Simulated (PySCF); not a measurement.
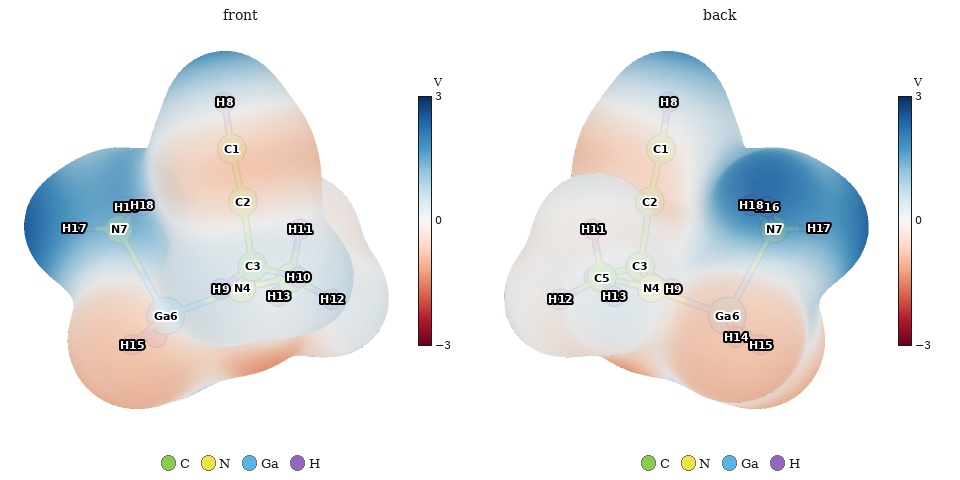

Figure. C₄H₁₁GaN₂ (SMILES C#CC[N](C)[GaH2-][NH3+]). The electrostatic potential painted on the density surface at 0.002 e/bohr³, seen from the front and from behind; red is negative and blue positive.

Geometry: GFN2-xTB.

Computed with PySCF 2.14.0, PBE0/def2-SVPD, SCF density, gas phase.

The calculation's input:

```
{"job": {"kind": "uv", "xc": "PBE0", "basis": "def2-SVPD", "nstates": 8, "ntriplets": 3}, "charge": 0, "multiplicity": 1}
C     -1.060740     2.248411     0.603761
C     -1.197373     1.439771    -0.271546
C     -1.222116     0.369496    -1.260539
N     -0.487774    -0.795392    -0.802206
C     -1.220315    -1.614493     0.138842
Ga     1.290626    -0.941532    -1.255056
N      2.064474     0.661017     0.025208
H     -1.008540     2.982768     1.353146
H     -0.736204     0.738097    -2.177987
H     -2.267967     0.118341    -1.494928
H     -1.473612    -1.065396     1.056430
H     -2.155946    -1.989904    -0.298788
H     -0.593562    -2.468263     0.407499
H      2.022220    -2.180364    -0.709780
H      1.639531    -0.299244    -2.615411
H      2.178128     0.326549     0.980891
H      2.920914     1.134776    -0.253433
H      1.299497     1.341679     0.032720
```

Run with:

```sh
OMP_NUM_THREADS=1 python probes_run.py task.json out
```

Question: Which sites attract a positive test charge, and which a negative one?

Answer: A positive charge is drawn to the negative regions and a negative charge to the positive ones. The most negative region (about −1.2 V) lies over N4, the most positive (about +2.3 V) over H16 and H17. N4 is a likely acceptor of a hydrogen bond.

The TDDFT PBE0/def2-SVPD run behind this (18 atoms in its input) took 2.7 min of wall time on one thread (processor not recorded).
